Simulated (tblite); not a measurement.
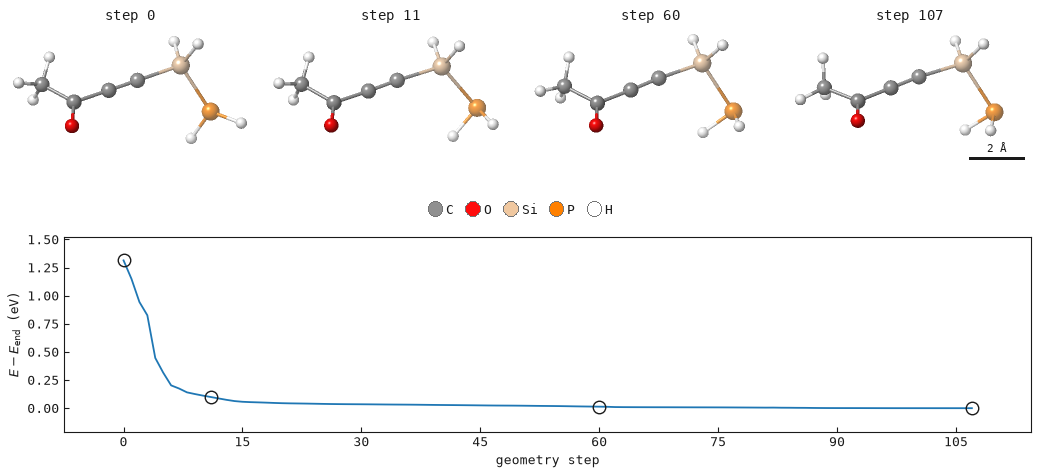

Frames of a relaxation of C4H7OPSi, marked on the history of the run. The picture is a ball-and-stick view, seen at a tilt.

These are results of tblite 0.8.0, GFN2-xTB geometry optimisation, gas phase, not measurements. 

**What happens along the run?**

An H atom moves most after the best rigid fit: 1.23 Å. By element the largest moves are H 1.23 Å, O 0.31 Å, C 0.17 Å, Si 0.16 Å, P 0.16 Å. Among the contacts that change: P–Si 2.148 → 2.245 Å, C–O 1.275 → 1.207 Å, C–H 1.124 → 1.087 Å, H–P 1.420 → 1.383 Å. Among the angles between lasting bonds that change: H–P–H 117.2° → 92.4°, Si–P–H 118.8° → 95.3°, Si–P–H 117.3° → 95.5°. Among other motions, groups turn about C–C by about 35°. Over 107 geometry steps the energy falls by 1.314 eV. The run took 1.2 s on 1 thread of Arm Neoverse N1, on a shared host. From step 0 to 11: the P atom moves most (0.43 Å), energy −1.215 eV. From step 11 to 60: an H atom moves most (0.59 Å), energy −0.086 eV. From step 60 to 107: an H atom moves most (0.37 Å), energy −0.014 eV.

```
step  E − E(0), eV
   0        0.0000
   1       -0.1643
   2       -0.3698
   3       -0.4881
   4       -0.8673
   5       -0.9980
   6       -1.1112
   7       -1.1390
   8       -1.1733
   9       -1.1883
  10       -1.2021
  15       -1.2570
  20       -1.2696
  25       -1.2756
  30       -1.2792
  36       -1.2825
  41       -1.2862
  46       -1.2898
  51       -1.2925
  56       -1.2965
  61       -1.3016
  66       -1.3054
  71       -1.3063
  76       -1.3071
  81       -1.3090
  87       -1.3119
  92       -1.3131
  97       -1.3138
 102       -1.3139
 107       -1.3140
```
